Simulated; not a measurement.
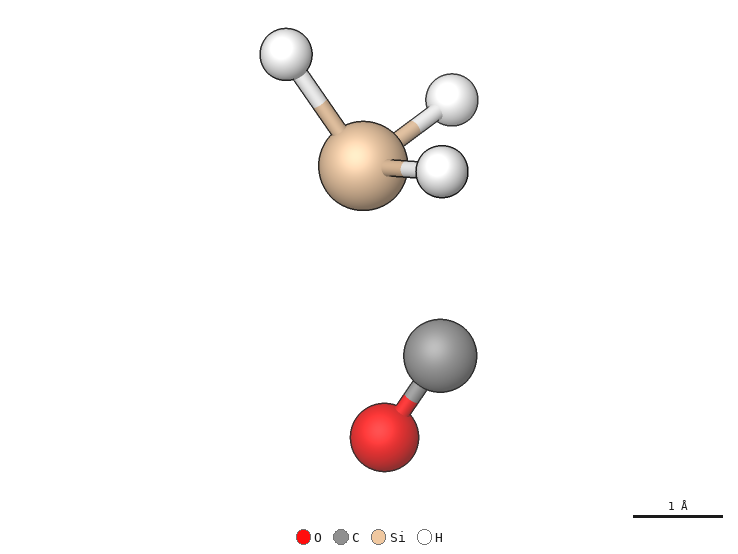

The picture comes from a calculation with the program.

Rendered structure (ball-and-stick style).

Charge −1, singlet.

> Count the atoms of each element.

CH₃OSi⁻, 6 atoms: 1 carbon, 3 hydrogen, 1 oxygen and 1 silicon. Judged by distances it falls into 2 fragments: CO, SiH3.

> How many bonds of each kind are drawn?

3 Si–H, 1 C–O. Sticks follow a distance rule.

The run behind this (6 atoms in its input) took 87 s on 2 threads of Intel Xeon Platinum 8259CL. The host was shared, so the time is rough. The program was a development build.
